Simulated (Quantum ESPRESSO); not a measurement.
**Relaxation of cell and atoms of YPt (part 1 of 3)**

System: YPt (I4/mmm, 2 atoms in the cell).
Method: Kohn-Sham DFT of a periodic cell, PW91, SPMS 1.0 PBE, no spin polarisation (Quantum ESPRESSO 7.5).

The structure was made by swapping elements on the sites of another compound; it need not be a known phase.

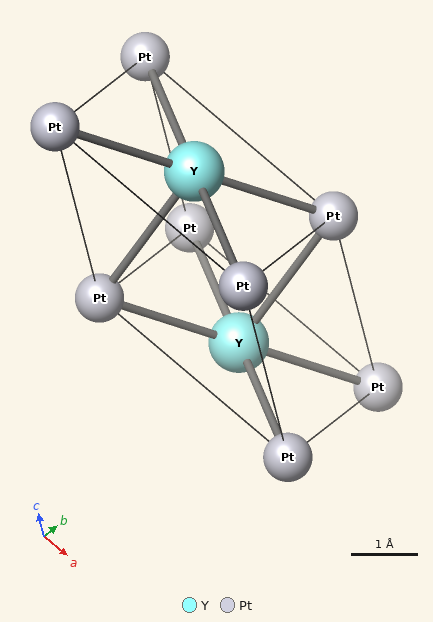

**Figure 1.** The structure as given in the input (ball-and-stick view of the cell of the calculation, seen slightly off an axis). An atom can appear more than once, as a periodic image. Near neighbours in the periodic cell (some may lie outside the picture): Y has 6 Pt at 2.67 to 2.71 Å; Pt has 6 Y at 2.67 to 2.71 Å.

## Input file
```
&CONTROL
  calculation = 'vc-relax'
  prefix = 'pwscf'
  outdir = './tmp'
  pseudo_dir = './pseudo'
  tprnfor = .true.
  tstress = .true.
  disk_io = 'low'
  nstep = 40
  forc_conv_thr = 0.0004
  etot_conv_thr = 1d-05
/
&SYSTEM
  ibrav = 0
  nat = 2
  ntyp = 2
  ecutwfc = 70
  nbnd = 22
  input_dft = 'pw91'
  occupations = 'smearing'
  smearing = 'fd'
  degauss = 0.01469973
/
&ELECTRONS
  conv_thr = 4d-10
  electron_maxstep = 120
  mixing_beta = 0.5
/
&IONS
  ion_dynamics = 'bfgs'
/
&CELL
  cell_dynamics = 'bfgs'
  press = 0
  press_conv_thr = 0.3
/
ATOMIC_SPECIES
Y     88.9058 39_Y_11_2.1_2.4_pbe_n_v1.0.upf
Pt   195.0840 78_Pt_18_2.2_2.4_pbe_n_v1.0.upf
CELL_PARAMETERS angstrom
  -1.9128668100    1.9128668100    2.6729999500
   1.9128668100   -1.9128668100    2.6729999500
   1.9128668100    1.9128668100   -2.6729999500
ATOMIC_POSITIONS crystal
Y      0.5000000000    0.5000000000    0.0000000000
Pt     0.0000000000    0.0000000000    0.0000000000
K_POINTS automatic
7 7 7 0 0 0
```

Run as:
```bash
OMP_NUM_THREADS=1 pw.x -in pw.in > pw.out
```

## Output
```
This program is part of the open-source Quantum ESPRESSO suite
     for quantum simulation of materials; please cite
         "P. Giannozzi et al., J. Phys.:Condens. Matter 21 395502 (2009);
         "P. Giannozzi et al., J. Phys.:Condens. Matter 29 465901 (2017);
         "P. Giannozzi et al., J. Chem. Phys. 152 154105 (2020);
          URL
     in publications or presentations arising from this work. More details at

     IMPORTANT: XC functional enforced from input :
     Exchange-correlation= PW91
                           (   1   4   2   2   0   0   0)
     Any further DFT definition will be discarded
     Please, verify this is what you really want

     Message from routine setup:
     using ibrav=0 with symmetry is DISCOURAGED, use correct ibrav instead

     G-vector sticks info
     --------------------
     sticks:   dense  smooth     PW     G-vecs:    dense   smooth      PW
     Sum        1149    1149    345                20851    20851    3455

     Using Slab Decomposition

     bravais-lattice index     =            0
     lattice parameter (alat)  =       7.1867  a.u.
     unit-cell volume          =     264.0128 (a.u.)^3
     number of atoms/cell      =            2
     number of atomic types    =            2
     number of electrons       =        29.00
     number of Kohn-Sham states=           22
     kinetic-energy cutoff     =      70.0000  Ry
     charge density cutoff     =     280.0000  Ry
     scf convergence threshold =      4.0E-10
     mixing beta               =       0.5000
     number of iterations used =            8  plain     mixing
     energy convergence thresh.=      1.0E-05
     force convergence thresh. =      4.0E-04
     press convergence thresh. =      3.0E-01
     Exchange-correlation= PW91
                           (   1   4   2   2   0   0   0)
     nstep                     =           40

     celldm(1)=   7.186688  celldm(2)=   0.000000  celldm(3)=   0.000000
     celldm(4)=   0.000000  celldm(5)=   0.000000  celldm(6)=   0.000000

     crystal axes: (cart. coord. in units of alat)
               a(1) = (  -0.502985   0.502985   0.702860 )
               a(2) = (   0.502985  -0.502985   0.702860 )
               a(3) = (   0.502985   0.502985  -0.702860 )

     reciprocal axes: (cart. coord. in units 2 pi/alat)
               b(1) = ( -0.000000  0.994066  0.711379 )
               b(2) = (  0.994066 -0.000000  0.711379 )
               b(3) = (  0.994066  0.994066  0.000000 )

     PseudoPot. # 1 for Y  read from file:
     39_Y_11_2.1_2.4_pbe_n_v1.0.upf
     Pseudo is Norm-conserving + core correction, Zval = 11.0
     Generated using ONCVPSP code by D. R. Hamann
     Using radial grid of 1756 points,  6 beta functions with:
                l(1) =   0
                l(2) =   0
                l(3) =   1
                l(4) =   1
                l(5) =   2
                l(6) =   2

     PseudoPot. # 2 for Pt read from file:
     78_Pt_18_2.2_2.4_pbe_n_v1.0.upf
     Pseudo is Norm-conserving + core correction, Zval = 18.0
     Generated using ONCVPSP code by D. R. Hamann
     Using radial grid of 1376 points,  8 beta functions with:
                l(1) =   0
                l(2) =   0
                l(3) =   1
                l(4) =   1
                l(5) =   2
                l(6) =   2
                l(7) =   3
                l(8) =   3

     atomic species   valence    mass     pseudopotential
     Y                11.00    88.90580     Y ( 1.00)
     Pt               18.00   195.08400     Pt( 1.00)

     16 Sym. Ops., with inversion, found

   Cartesian axes

     site n.     atom                  positions (alat units)
         1        Y      tau(   1) = (   0.0000000   0.0000000   0.7028603  )
         2        Pt     tau(   2) = (   0.0000000   0.0000000   0.0000000  )

     number of k points=    40  Fermi-Dirac smearing, width (Ry)=  0.0147
                       cart. coord. in units 2pi/alat
        k(    1) = (   0.0000000   0.0000000   0.0000000), wk =   0.0058309
        k(    2) = (   0.1420094   0.1420094   0.0000000), wk =   0.0233236
        k(    3) = (   0.2840188   0.2840188   0.0000000), wk =   0.0233236
        k(    4) = (   0.4260282   0.4260282   0.0000000), wk =   0.0233236
        k(    5) = (   0.1420094  -0.0000000   0.1016256), wk =   0.0466472
        k(    6) = (   0.2840188   0.1420094   0.1016256), wk =   0.0932945
        k(    7) = (   0.4260282   0.2840188   0.1016256), wk =   0.0932945
        k(    8) = (   0.5680377   0.4260282   0.1016256), wk =   0.0466472
        k(    9) = (   0.2840188  -0.0000000   0.2032511), wk =   0.0466472
        k(   10) = (   0.4260282   0.1420094   0.2032511), wk =   0.0932945
        k(   11) = (   0.5680377   0.2840188   0.2032511), wk =   0.0932945
        k(   12) = (   0.1420094  -0.1420094   0.2032511), wk =   0.0466472
        k(   13) = (   0.4260282  -0.0000000   0.3048767), wk =   0.0466472
        k(   14) = (   0.5680377   0.1420094   0.3048767), wk =   0.0932945
        k(   15) = (   0.7100471   0.2840188   0.3048767), wk =   0.0466472
        k(   16) = (   0.1420094  -0.2840188   0.3048767), wk =   0.0932945
        k(   17) = (   0.2840188   0.2840188   0.2032511), wk =   0.0466472
        k(   18) = (   0.4260282   0.4260282   0.2032511), wk =   0.0466472
        k(   19) = (  -0.0000000  -0.0000000   0.2032511), wk =   0.0116618
        k(   20) = (   0.4260282   0.2840188   0.3048767), wk =   0.0932945
        k(   21) = (   0.5680377   0.4260282   0.3048767), wk =   0.0466472
        k(   22) = (  -0.0000000  -0.1420094   0.3048767), wk =   0.0466472
        k(   23) = (  -0.0000000  -0.2840188   0.4065022), wk =   0.0466472
        k(   24) = (   0.1420094  -0.1420094   0.4065022), wk =   0.0466472
        k(   25) = (  -0.0000000   0.5680377  -0.2032511), wk =   0.0466472
        k(   26) = (  -0.8520565  -0.2840188  -0.2032511), wk =   0.0932945
        k(   27) = (   0.0000000   0.4260282  -0.1016256), wk =   0.0466472
        k(   28) = (   0.1420094   0.5680377  -0.1016256), wk =   0.0932945
        k(   29) = (  -0.7100471  -0.2840188  -0.1016256), wk =   0.0466472
        k(   30) = (  -0.0000000   0.2840188  -0.0000000), wk =   0.0233236
        k(   31) = (   0.1420094   0.4260282  -0.0000000), wk =   0.0466472
        k(   32) = (   0.2840188   0.5680377  -0.0000000), wk =   0.0466472
        k(   33) = (  -0.0000000  -0.0000000   0.4065022), wk =   0.0116618
        k(   34) = (  -0.0000000  -0.1420094   0.5081278), wk =   0.0466472
        k(   35) = (  -0.0000000   0.7100471  -0.1016256), wk =   0.0466472
        k(   36) = (  -0.8520565  -0.1420094  -0.1016256), wk =   0.0466472
        k(   37) = (   0.0000000   0.5680377  -0.0000000), wk =   0.0233236
        k(   38) = (   0.1420094   0.7100471  -0.0000000), wk =   0.0466472
        k(   39) = (  -0.0000000  -0.0000000   0.6097533), wk =   0.0116618
        k(   40) = (  -0.0000000   0.8520565  -0.0000000), wk =   0.0233236

     Dense  grid:    20851 G-vectors     FFT dimensions: (  40,  40,  40)

     Initial potential from superposition of free atoms

     starting charge      28.9954, renormalised to      29.0000
     Starting wfcs are   20 randomized atomic wfcs +    2 random wfcs

     Self-consistent Calculation

     iteration #  1     ecut=    70.00 Ry     beta= 0.50
     Davidson diagonalization with overlap
     ethr =  1.00E-02,  avg # of iterations =  4.2

     Threshold (ethr) on eigenvalues was too large:
     Diagonalizing with lowered threshold

     Davidson diagonalization with overlap
     ethr =  2.84E-04,  avg # of iterations =  1.4

     total energy              =    -341.26410209 Ry
     estimated scf accuracy    <       0.08591424 Ry

     iteration #  2     ecut=    70.00 Ry     beta= 0.50
     Davidson diagonalization with overlap
     ethr =  2.96E-04,  avg # of iterations =  2.0

     total energy              =    -341.28535403 Ry
     estimated scf accuracy    <       0.05751429 Ry

     iteration #  3     ecut=    70.00 Ry     beta= 0.50
     Davidson diagonalization with overlap
     ethr =  1.98E-04,  avg # of iterations =  2.0

     total energy              =    -341.29558505 Ry
     estimated scf accuracy    <       0.00136069 Ry

     iteration #  4     ecut=    70.00 Ry     beta= 0.50
     Davidson diagonalization with overlap
     ethr =  4.69E-06,  avg # of iterations =  2.9

     total energy              =    -341.29563688 Ry
     estimated scf accuracy    <       0.00010412 Ry

     iteration #  5     ecut=    70.00 Ry     beta= 0.50
     Davidson diagonalization with overlap
     ethr =  3.59E-07,  avg # of iterations =  2.2

     total energy              =    -341.29565277 Ry
     estimated scf accuracy    <       0.00000949 Ry

     iteration #  6     ecut=    70.00 Ry     beta= 0.50
     Davidson diagonalization with overlap
     ethr =  3.27E-08,  avg # of iterations =  2.0

     total energy              =    -341.29565490 Ry
     estimated scf accuracy    <       0.00000037 Ry

     iteration #  7     ecut=    70.00 Ry     beta= 0.50
     Davidson diagonalization with overlap
     ethr =  1.28E-09,  avg # of iterations =  2.0

     total energy              =    -341.29565499 Ry
     estimated scf accuracy    <       0.00000007 Ry

     iteration #  8     ecut=    70.00 Ry     beta= 0.50
     Davidson diagonalization with overlap
     ethr =  2.30E-10,  avg # of iterations =  1.1

     total energy              =    -341.29565500 Ry
     estimated scf accuracy    <          1.9E-09 Ry

     iteration #  9     ecut=    70.00 Ry     beta= 0.50
     Davidson diagonalization with overlap
     ethr =  6.45E-12,  avg # of iterations =  2.0

     End of self-consistent calculation

          k = 0.0000 0.0000 0.0000 (  2669 PWs)   bands (ev):

   -81.2452 -35.5081 -35.4859 -35.4859 -24.6292  -4.6093  -4.5911  -4.5911
    10.2021  12.4410  12.4895  12.7247  12.7247  12.8440  21.8919  21.9503
    21.9503  24.4822  24.6499  24.6740  27.0016  27.0016

          k = 0.1420 0.1420 0.0000 (  2627 PWs)   bands (ev):

   -81.2451 -35.5090 -35.4884 -35.4866 -24.6169  -4.7123  -4.6357  -4.6157
    10.7725  12.4984  12.5559  13.0551  13.1216  13.2288  21.1046  21.1777
    21.2586  21.6025  24.6584  25.9681  27.3139  27.4846

          k = 0.2840 0.2840 0.0000 (  2626 PWs)   bands (ev):

   -81.2450 -35.5110 -35.4932 -35.4884 -24.5962  -4.8811  -4.6914  -4.6677
    11.8020  12.0362  12.7997  13.9952  14.0593  14.3560  17.7605  20.5112
    20.5909  21.2888  24.7817  26.2508  26.3620  27.4272

          k = 0.4260 0.4260 0.0000 (  2600 PWs)   bands (ev):

   -81.2449 -35.5126 -35.4961 -35.4899 -24.5866  -4.9218  -4.7327  -4.7061
    11.7031  12.5615  13.0065  13.9673  14.5676  14.5733  17.4921  21.1903
    21.4225  21.4734  23.7527  23.8151  24.9515  27.1549

          k = 0.1420-0.0000 0.1016 (  2644 PWs)   bands (ev):

   -81.2451 -35.5094 -35.4877 -35.4861 -24.6188  -4.6908  -4.6280  -4.6171
    10.6918  12.6989  12.7395  12.7897  12.9291  13.0134  20.8999  21.5196
    21.5309  23.0826  23.1760  25.4954  26.2508  28.8283

          k = 0.2840 0.1420 0.1016 (  2614 PWs)   bands (ev):

   -81.2451 -35.5110 -35.4916 -35.4873 -24.6003  -4.8434  -4.6831  -4.6606
    11.6271  12.4733  12.8912  13.5369  13.6642  13.8408  18.7479  20.2963
    20.4371  21.6211  23.5128  25.7677  27.5653  28.5665

          k = 0.4260 0.2840 0.1016 (  2609 PWs)   bands (ev):

   -81.2450 -35.5127 -35.4949 -35.4894 -24.5861  -4.9192  -4.7445  -4.7080
    12.0665  12.5687  13.1352  14.0831  14.3609  14.5611  17.1490  20.1544
    20.3665  21.6461  23.3246  24.4078  26.7787  27.2760

          k = 0.5680 0.4260 0.1016 (  2599 PWs)   bands (ev):

   -81.2449 -35.5134 -35.4958 -35.4905 -24.5829  -4.9027  -4.7799  -4.7281
    11.8981  13.0086  13.2525  13.7135  14.3673  14.5611  17.7608  20.2556
    21.4925  22.2542  22.5250  22.8578  25.9313  27.2626

          k = 0.2840-0.0000 0.2033 (  2621 PWs)   bands (ev):

   -81.2451 -35.5128 -35.4912 -35.4868 -24.5955  -4.8886  -4.6878  -4.6748
    11.9897  12.9918  13.3503  13.3565  13.5097  13.5415  18.8094  19.8729
    19.9669  22.1012  22.1262  24.5614  27.4014  30.6541

          k = 0.4260 0.1420 0.2033 (  2611 PWs)   bands (ev):

   -81.2450 -35.5143 -35.4939 -35.4881 -24.5817  -4.9747  -4.7425  -4.7151
    12.7164  13.0256  13.5686  13.8195  14.1454  14.7249  16.7589  19.0946
    19.2405  21.7095  22.2680  23.8960  27.7828  29.4403

          k = 0.5680 0.2840 0.2033 (  2605 PWs)   bands (ev):

   -81.2449 -35.5147 -35.4944 -35.4906 -24.5777  -4.9236  -4.8177  -4.7406
    12.5510  13.4748  13.6657  13.7676  14.3142  14.3531  17.4293  18.8418
    19.6905  21.9774  22.3571  23.5838  27.3047  27.6422

          k = 0.1420-0.1420 0.2033 (  2620 PWs)   bands (ev):

   -81.2451 -35.5118 -35.4886 -35.4876 -24.6048  -4.8117  -4.6678  -4.6461
    11.3653  12.7814  12.9687  13.1704  13.3076  13.4793  19.6991  20.3344
    20.8508  21.6748  22.9939  26.8803  26.9954  27.4389

          k = 0.4260-0.0000 0.3049 (  2599 PWs)   bands (ev):

   -81.2450 -35.5161 -35.4935 -35.4873 -24.5767  -5.0408  -4.7344  -4.7204
    12.9331  13.8266  13.8633  14.0748  14.3175  14.3181  16.6263  18.3007
    18.3960  21.6412  21.6869  23.3773  27.5731  31.3117

          k = 0.5680 0.1420 0.3049 (  2603 PWs)   bands (ev):
```

Time and hardware: the PW91 cell relaxation behind this (2 atoms in its input) took 2.7 min of wall time on one thread of Intel Xeon 6975P-C (Granite Rapids). The host was shared with other jobs, which can slow a run.
